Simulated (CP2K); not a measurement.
# The N K edge of dimethylamine in the gas phase

The N K edge of one free molecule of dimethylamine (C₂H₇N), computed by linear-response time-dependent DFT in CP2K (PBE with 45 % exact exchange, aug-cc-pVDZ basis) at a relaxed geometry; the core level is corrected by the GW2X method. Each line is drawn as a Gaussian of 0.4 eV full width. The dashed line marks the ionisation threshold.

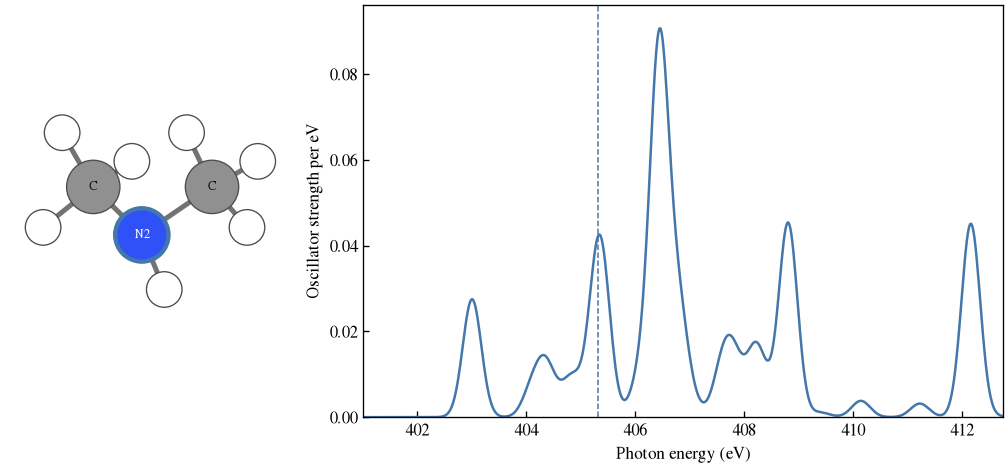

The first maximum lies at 403.0 eV, 2.3 eV below the threshold at 405.3 eV. Vibrations are left out, and the scale can be off by about 1 eV. Lines above the threshold stand for a continuum and depend on the basis set.

Measured cost: 12 s on 2 threads of Arm Neoverse V2, shared host (CP2K, core-level spectrum, PBEh(45%), all-electron, C2H7N, 10 atoms, basis aug-cc-pVDZ).
